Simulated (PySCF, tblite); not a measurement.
# C₄H₉B₂F: geometry, infrared bands and NMR shifts

What infrared bands and NMR shifts should C₄H₉B₂F (`CB(C)/C=C/BF`) show?

Computed with tblite 0.8.0 and PySCF 2.14.0, with density-fitted response routines of our own, on a single molecule in the gas phase. Atoms are numbered from 0 throughout.

### 1 Starting geometry

16 atoms, charge 0, multiplicity 1; geometry from: force field or distance geometry start.

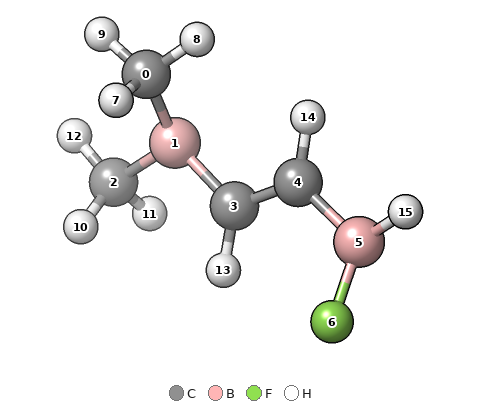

As it starts; carbon grey, boron pink, fluorine green, hydrogen white, atoms numbered; sticks join atoms by distance.

### 2 Relaxing the molecule with GFN2-xTB

What the job is given:

```
{"job": {"kind": "relax", "xc": "GFN2-xTB", "basis": "xTB"}, "charge": 0, "multiplicity": 1}
C     -1.380900     1.330200     0.028900
B     -0.884100    -0.121600    -0.352400
C     -1.862500    -1.376100    -0.161700
C      0.619900    -0.466000     0.011800
C      1.594000     0.352300    -0.327300
B      3.094600     0.060300    -0.004300
F      3.403000    -0.823600     1.111700
H     -1.264500     1.508900     1.141600
H     -0.770500     2.105500    -0.469700
H     -2.451600     1.501800    -0.178900
H     -1.783700    -1.655900     0.891300
H     -1.436600    -2.196000    -0.763100
H     -2.891900    -1.096000    -0.454200
H      0.873500    -1.389600     0.559100
H      1.311900     1.276600    -0.876900
H      3.821700     0.998200    -0.167500
```

Started as:

```bash
$ OMP_NUM_THREADS=1 python probes_run.py task.json out
```

The driver reads the jobs from task.json and runs them one after another.

**Question.** This job is followed by: GFN2-xTB harmonic vibrations, gas phase; GIAO PBE0/pcSseg-1 NMR shielding, non-relativistic, gas phase. What will the session give for the following? strongest single infrared mode (GFN2-xTB); zero-point energy (GFN2-xTB); 13C shifts against TMS (PBE0/pcSseg-1, means over atoms taken as alike); 1H shifts against TMS (PBE0/pcSseg-1, means over atoms taken as alike); 11B shifts against BF3·OEt2 (PBE0/pcSseg-1); 19F shifts against CFCl3 (PBE0/pcSseg-1).

As calculated:

| quantity | value |
| --- | --- |
| strongest single infrared mode (GFN2-xTB) | 1272 cm⁻¹, 400 km/mol |
| zero-point energy (GFN2-xTB) | 76.9 kcal/mol |
| 13C shifts against TMS (PBE0/pcSseg-1, means over atoms taken as alike) | 181.4, 139.6, 15.7 ppm |
| 1H shifts against TMS (PBE0/pcSseg-1, means over atoms taken as alike) | 8.50, 6.36, 5.22, 1.07 ppm |
| 11B shifts against BF3·OEt2 (PBE0/pcSseg-1) | 85.1, 43.6 ppm |
| 19F shifts against CFCl3 (PBE0/pcSseg-1) | -42.5 ppm |

**Reading.** Relaxing lowered the energy by 1.043 eV in 107 steps; the close pair that moved most is B5–F6, from 1.457 to 1.325 Å. No mode is imaginary among the 42: a minimum at this level. The strongest single mode, at 1272 cm⁻¹, moves mainly B5. GFN2-xTB is a fitted tight-binding method: band positions and strengths are rough. Its intensities can rank the bands wrongly. At PBE0/pcSseg-1: Shielding is most anisotropic at F6 (span 496 ppm, paramagnetic term -256 ppm).

Wall-clock with 16 atoms in the input: PBE0/pcSseg-1 NMR shielding in PySCF, 28 s, on one thread of Arm Neoverse V1. Time covers all that its run computed. The hosts were shared with other jobs.
